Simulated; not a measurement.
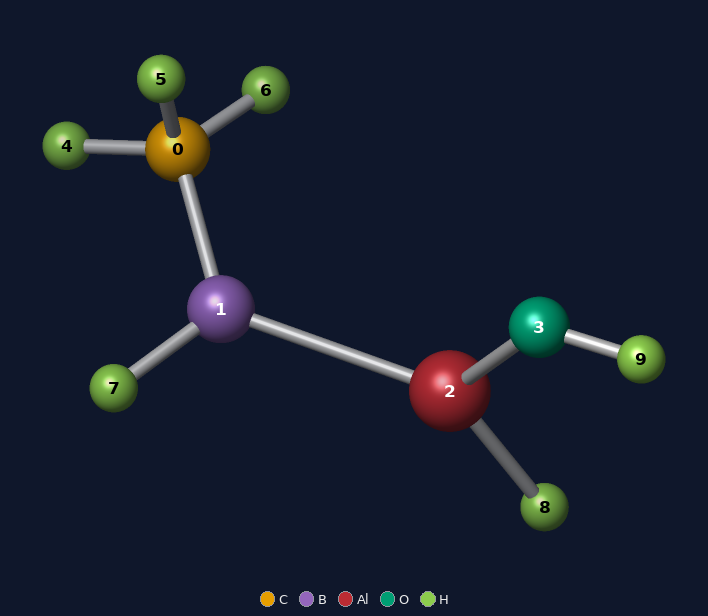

The structure as it stands in the input. Atoms are numbered from 0, in the order of the input.

The calculation was set up as follows.

```yaml
crystal:
  periodic: [false, false, false]
  atoms:
    - {symbol: C, position_ang: [-1.353493, 0.042658, -1.154096]}
    - {symbol: B, position_ang: [-0.762344, -0.423211, 0.207279]}
    - {symbol: Al, position_ang: [1.298872, -0.374743, 0.749368]}
    - {symbol: O, position_ang: [1.921473, 1.123511, 1.277493]}
    - {symbol: H, position_ang: [-2.288428, -0.444154, -1.443590]}
    - {symbol: H, position_ang: [-1.629077, 1.090409, -0.927220]}
    - {symbol: H, position_ang: [-0.675385, 0.088966, -2.007405]}
    - {symbol: H, position_ang: [-1.566982, -0.775537, 1.033097]}
    - {symbol: H, position_ang: [2.308717, -1.613389, 0.713558]}
    - {symbol: H, position_ang: [2.829846, 1.234389, 1.554518]}
basis:
  gaussian: {orbitals: "6-31G*"}
hamiltonian: {xc: {name: r2SCAN}}
md: {timestep: 1 fs, n_steps: 30, ensemble: nvt_nose_hoover, temperature: 700, initial_velocities: maxwell_boltzmann, seed: 884}
```

It was started with:

```sh
dft run in.yaml --threads 2 --pin off --events-out ev --progress --plain --max-ram 4352MiB
```

Output (its end):

```
mean field -10451.18385011 eV, -384.0739224246 hartree, gradient 1.1e-5 eV, S^2 0.000000; 1 other end points of the search recorded, 0 dependent functions left out
the calculation of the forces begins
reference -10451.18386337 eV, -384.0739229119 hartree; 19, 19 occupied and 57, 57 virtual orbitals, 919 factors
md step    30: t =    30.00 fs  T =   270.2 K  F+E_penalty+E_count = -10451.18385011 eV  E_kin = 0.279427 eV  conserved = -10450.91916394 eV  (28 SCF iters)
Total energy: -10451.18386337 eV, -384.0739229119 hartree
Atom 0 at    -1.284165     0.118550    -1.101582 Å, force     0.950024    -1.218454    -1.697507 eV/Å
Atom 1 at    -0.836457    -0.605771     0.161583 Å, force     0.075334     0.591120     1.663756 eV/Å
Atom 2 at     1.255483    -0.342190     0.803347 Å, force     0.095672    -1.777892    -0.355817 eV/Å
Atom 3 at     1.988250     1.143824     1.206522 Å, force     0.455687     0.502584     0.067912 eV/Å
Atom 4 at    -2.124827    -0.486866    -1.478872 Å, force     0.377927     0.133132    -0.903867 eV/Å
Atom 5 at    -1.761578     1.022909    -0.884556 Å, force    -0.980747     1.867977     1.000085 eV/Å
Atom 6 at    -0.489778     0.435991    -1.823919 Å, force    -0.726176    -0.637129     0.021181 eV/Å
Atom 7 at    -1.822054    -1.090829     0.723922 Å, force     0.838277    -0.124709     0.084059 eV/Å
Atom 8 at     2.291383    -1.695361     0.661346 Å, force    -0.481371     0.856719     0.122866 eV/Å
Atom 9 at     2.955763     1.254574     1.270917 Å, force    -0.604628    -0.193347    -0.002668 eV/Å
Dipole moment:    -0.008387     0.127662    -0.129722 e Å
```

Self-consistency was reached.

Run time: the calculation behind this (10 atoms in its input) took 58 s of wall time on 2 threads of Arm Neoverse V2. The host was shared with other jobs. The program was a development build.
